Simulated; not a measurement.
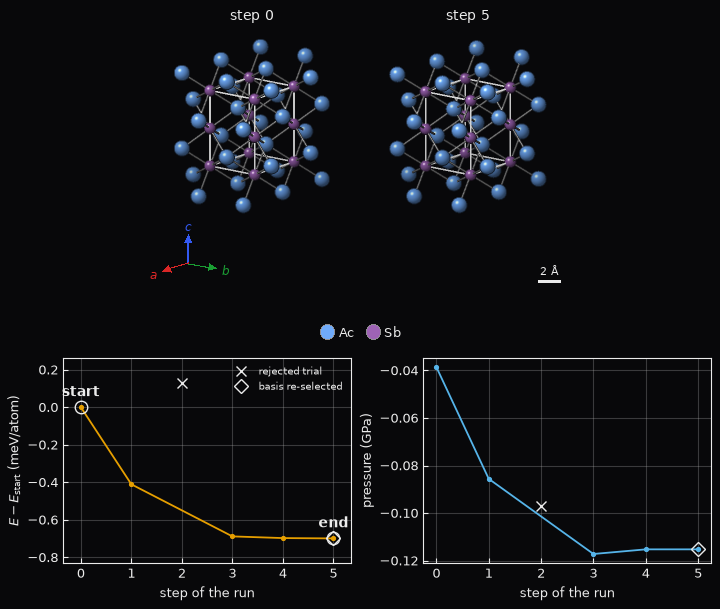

First and last geometry of a relaxation of solid AcSb (built on the antiNiAs type) (coarse preliminary run), with the history of the run. Style: ball-and-stick. Shown: the cell of the calculation, from a free direction.

Case: volume 37.186 Å^3/atom.

Method: DFT PBEsol, scalar-relativistic, plane waves, PAW. Set-up: plane-wave cutoff 600 eV; k-point mesh 4 × 4 × 4; occupations gaussian; smearing width 0.05 eV; no spin polarisation; cell relaxed at fixed volume; force threshold 0.01 eV/Å; at most 40 steps.

> Read the history and describe the run.

It converged. After 3 accepted moves (5 points after the start) the energy has fallen by 0.7 meV per atom. All forces vanish by symmetry, so only the cell relaxes. Pressure: −0.04 GPa at the start and −0.12 GPa at the end. The line search rejected the trial step at point 2 of the run. At 1 point the geometry stayed and the basis and grid were re-selected for the new cell (energy shift of less than 0.05 meV per atom at most each time). No atom moves by more than 0.005 Å relative to the cell. The drawn cell changes at constant volume: a = b 4.629 → 4.665 Å (+0.8 %), c 8.015 → 7.892 Å (−1.5 %). The space group stays P6_3/mmc (No. 194).

Cost: the PBEsol fixed-volume relaxation behind this (4 atoms in its input) took 37 s on 4 threads (processor not recorded). The command was `dft run input.yaml --threads 4 --pin off --max-ram 4096MiB --backend cpu --events-out ev --progress --plain --runs-dir out`. The program was a development build.
